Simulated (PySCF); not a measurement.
# triplet NO+: levels of theory compared

Aim: a comparison of 6 runs (UB2PLYP/STO-6G, UM06-2X/STO-6G, UPBE/STO-6G, UMP2/STO-6G, NEVPT2(4,4)/STO-6G, FCI/STO-6G) of triplet NO+. The job is set up through a Python script.

The results are computed with PySCF 2.14.0.

26 further runs of the same task are left out: 13 that didn't finish, 13 set aside as unsound or not needed.

### Step 1. The structure to begin with

NO+ has 2 atoms, charge +1, and is taken as a triplet. As SMILES of the parent species, `N#[O+]`. The bond length is the one measured for the parent species. That shape belongs to the parent species and isn't relaxed for this state.

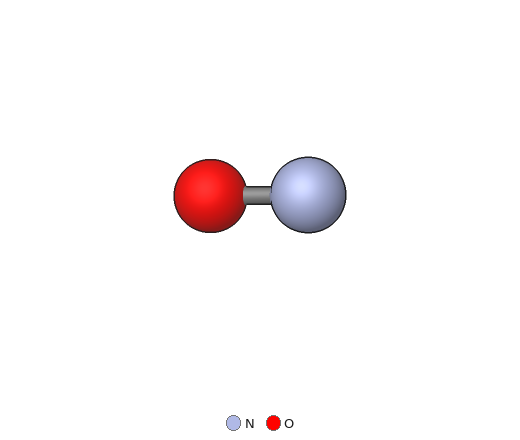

Viewed from a chosen angle; nitrogen light blue, oxygen red.

### Step 2. A single-point energy at UB2PLYP/STO-6G (run 1)

start.xyz reads:

```xyz
2
NO
N      0.000000     0.000000     0.000000
O      0.000000     0.000000     1.063220
```

input.py reads:

```python
from pyscf import gto, dft, mp

mol = gto.M(
    atom='start.xyz',
    charge=1,
    max_memory=1860,
    spin=2,
    basis='sto-6g',
    verbose=3,
)

mf = dft.UKS(mol)
mf.xc = '0.53*HF + 0.47*B88, 0.73*LYP'
mf.grids.level = 5
mf.conv_tol = 1e-10
mf.kernel()
if not mf.converged:
    mf = mf.newton().run(mf.mo_coeff, mf.mo_occ)

pt = mp.MP2(mf, frozen=2).run()
e_final = mf.e_tot + 0.27 * pt.e_corr
print('PT2 part  %.8f' % (0.27 * pt.e_corr))
print('E = %.10f Eh' % e_final)
```

Command:

```
$ OMP_NUM_THREADS=1 python input.py
```

Log:

```text
WARN: HOMO 0.013591237052318 >= LUMO -0.421924803787858

converged SCF energy = -128.546152982167  <S^2> = 2.0194116  2S+1 = 3.0129133
E(UMP2) = -128.710827489488  E_corr = -0.164674507320817
E(SCS-UMP2) = -128.702514501639  E_corr = -0.156361519471162
PT2 part  -0.04446212
E = -128.5906150991 Eh
```

It took 2.4 s on 1 thread of Arm Neoverse V1, shared host; peak memory 0.15 GiB.

### Step 3. A single-point energy at UM06-2X/STO-6G (run 2)

input.py reads:

```python
from pyscf import gto, dft

mol = gto.M(
    atom='N 0.000000 0.000000 0.000000; O 0.000000 0.000000 1.063220',
    max_memory=1860,
    basis='sto-6g',
    spin=2,
    charge=1,
    verbose=4,
)

mf = dft.UKS(mol, xc='m06-2x')
mf.grids.level = 5
mf.conv_tol = 1e-10
mf.kernel()
if not mf.converged:
    mf = mf.newton().run(mf.mo_coeff, mf.mo_occ)

e_tot = mf.e_tot
print('E(%s) = %.9f' % ('M06-2X', e_tot))
```

Command:

```
$ OMP_NUM_THREADS=1 python input.py
```

Log:

```text
PySCF version 2.14.0

[INPUT] num. atoms = 2
[INPUT] num. electrons = 14
[INPUT] charge = 1
[INPUT] spin (= nelec alpha-beta = 2S) = 2
[INPUT] symmetry False subgroup None
[INPUT] Mole.unit = angstrom
[INPUT] Symbol           X                Y                Z      unit          X                Y                Z       unit  Magmom
[INPUT]  1 N      0.000000000000   0.000000000000   0.000000000000 AA    0.000000000000   0.000000000000   0.000000000000 Bohr   0.0
[INPUT]  2 O      0.000000000000   0.000000000000   1.063220000000 AA    0.000000000000   0.000000000000   2.009194610160 Bohr   0.0

nuclear repulsion = 27.8718645355806
number of shells = 6
number of NR pGTOs = 60
number of NR cGTOs = 10
basis = sto-6g
ecp = {}

[... 33 lines left out ...]
[... the frontier-level lines of each cycle are left out ...]
[... 3 lines left out ...]
[... 5 lines left out ...]
[... 46 lines left out ...]
converged SCF energy = -128.689335805758  <S^2> = 2.0084786  2S+1 = 3.0056471
E(M06-2X) = -128.689335806
```

Wall time 3.3 s (1 thread of Arm Neoverse V1, shared host); peak memory 0.16 GiB.

### Step 4. A single-point energy at UPBE/STO-6G (run 3)

job.py reads:

```python
from pyscf import gto, dft

system = gto.M(
    atom='''
N      0.000000     0.000000     0.000000
O      0.000000     0.000000     2.009195
''',
    max_memory=1860,
    charge=1,
    basis='sto-6g',
    verbose=3,
    unit='bohr',
    spin=2,
)

myscf = dft.UKS(system)
myscf.xc = 'pbe'
myscf.conv_tol = 1e-10
myscf.grids.level = 5
myscf.kernel()
if not myscf.converged:
    myscf = myscf.newton().run(myscf.mo_coeff, myscf.mo_occ)

energy = myscf.e_tot
print('Final energy', energy)
```

Command:

```
$ OMP_NUM_THREADS=1 python job.py
```

Log:

```text
WARN: HOMO -0.0345838235675192 >= LUMO -0.381351816820494

WARN: HOMO -0.565157541089123 >= LUMO -0.797495989938034

WARN: HOMO -0.593295246540648 >= LUMO -0.811537287275811

WARN: HOMO -0.587495772989867 >= LUMO -0.812790049650179

WARN: HOMO -0.587887557743844 >= LUMO -0.813352766229491

WARN: HOMO -0.587878557493101 >= LUMO -0.813295892310116

WARN: HOMO -0.587873727125386 >= LUMO -0.813241162412586

WARN: HOMO -0.587872790380795 >= LUMO -0.813240718874871

WARN: HOMO -0.587872762264288 >= LUMO -0.813240061040014

WARN: HOMO -0.587872756737517 >= LUMO -0.813240035608512

converged SCF energy = -128.608532820757  <S^2> = 2.0028966  2S+1 = 3.0019305
Final energy -128.60853282075743
```

Wall time 1.8 s (1 thread of Arm Neoverse V1, shared host); peak memory 0.15 GiB.

Runs 4 to 5 aren't shown in full; the table further down has their settings and results.

### Step 5. The energy at FCI/STO-6G (run 6)

calc.py reads:

```python
from pyscf import gto, mcscf

system = gto.M(
    atom='''
N    0.000000   0.000000   0.000000
O    0.000000   0.000000   1.063220
''',
    max_memory=1860,
    charge=1,
    spin=2,
    verbose=3,
    basis='sto-6g',
)

hf = system.ROHF()
hf.conv_tol = 1e-10
hf.kernel()
if not hf.converged:
    hf = hf.newton().run(hf.mo_coeff, hf.mo_occ)

cas = mcscf.CASCI(hf, hf.mo_coeff.shape[-1] - 2, (system.nelec[0] - 2, system.nelec[1] - 2))  # full CI above the frozen core
cas.fix_spin_(ss=2.0)
cas.kernel()
e_final = cas.e_tot
print('Final energy', e_final)
```

Command:

```
$ OMP_NUM_THREADS=1 python calc.py
```

Log:

```text
converged SCF energy = -128.171146968001
CASCI E = -128.309076018317  E(CI) = -39.4586444947139  S^2 = 2.0000000
Final energy -128.30907601831657
```

Wall time 0.91 s (1 thread of Arm Neoverse V1, shared host); peak memory 0.12 GiB.

### Step 6. All runs side by side

```
run               level  frozen core orbitals  integration grid  energy (Eh)  HOMO energy (eV)   ⟨S²⟩  wall time
  1      UB2PLYP/STO-6G                     2                 5  -128.590615            -20.32  2.019      2.4 s
  2      UM06-2X/STO-6G                     –                 5  -128.689336            -19.87  2.008      3.3 s
  3         UPBE/STO-6G                     –                 5  -128.608533            -16.00  2.003      1.8 s
  4         UMP2/STO-6G                     2                 –  -128.269643            -23.62  2.220     0.85 s
  5  NEVPT2(4,4)/STO-6G                     –                 –  -128.286339                 –      –      1.1 s
  6          FCI/STO-6G                     2                 –  -128.309076                 –      –     0.91 s
```

### Step 7. Summary of results

| quantity | value |
| --- | --- |
| run 6: total energy | -128.30908 Eh |
| run 6: correlation energy (2 core orbitals frozen) | -137.9 mEh |

What this shows: Against full CI in this basis: UMP2 +39.4 mEh. Totals of different functionals can't be ranked against each other. In runs 1, 2, 3, 4, 5, 6 the basis is minimal, so the values are rough. Spin contamination of the reference: run 4 ⟨S²⟩ = 2.22. All runs together took 10 s, the longest 3.3 s.
